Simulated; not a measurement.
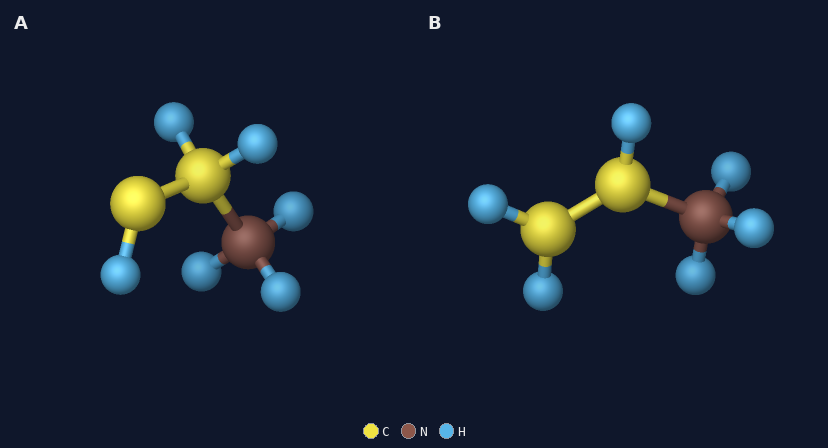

2 stationary structures of one formula. State: charge +1, singlet. Geometries: PBE0-D4/def2-TZVP. Electronic energies: RHF-CCSD(T) (frozen core)/def2-TZVPP, without zero-point energy. No frequency run is at hand to confirm each as a minimum. Each is one conformer, not always the lowest.

Which is lowest in energy, and by how much?

Answer. B is lowest; A lies 338.9 kJ/mol above it.

Give E(B) − E(A) in kJ/mol at these levels too: ωB97M-V/def2-TZVPP; PBE-D4/def2-TZVPP; PBE0-D4/def2-TZVP; r2SCAN-D4/def2-TZVPP; B3LYP-D4/def2-TZVPP; RHF-CCSD(T) (frozen core)/def2-TZVPP; PBE0-D4/def2-TZVPP.

```json
{"level": "ωB97M-V/def2-TZVPP", "E(B) − E(A) (kJ/mol)": "−332.6"}
{"level": "PBE-D4/def2-TZVPP", "E(B) − E(A) (kJ/mol)": "−339.3"}
{"level": "PBE0-D4/def2-TZVP", "E(B) − E(A) (kJ/mol)": "−342.0"}
{"level": "r2SCAN-D4/def2-TZVPP", "E(B) − E(A) (kJ/mol)": "−339.0"}
{"level": "B3LYP-D4/def2-TZVPP", "E(B) − E(A) (kJ/mol)": "−334.7"}
{"level": "RHF-CCSD(T) (frozen core)/def2-TZVPP", "E(B) − E(A) (kJ/mol)": "−338.9"}
{"level": "PBE0-D4/def2-TZVPP", "E(B) − E(A) (kJ/mol)": "−341.8"}
```

Timing: 14 timed runs behind this (inputs of 9 atoms) needed 1.6 to 35 s of wall time each (median 3.3 s), on 2 threads of Arm Neoverse V1. For example: PBE-D4/def2-TZVPP (2 runs), 1.6 s each; PBE0-D4/def2-TZVP, 34 s. This isn't a like-for-like benchmark. The hosts were shared, so the times are rough. The program was a development build.
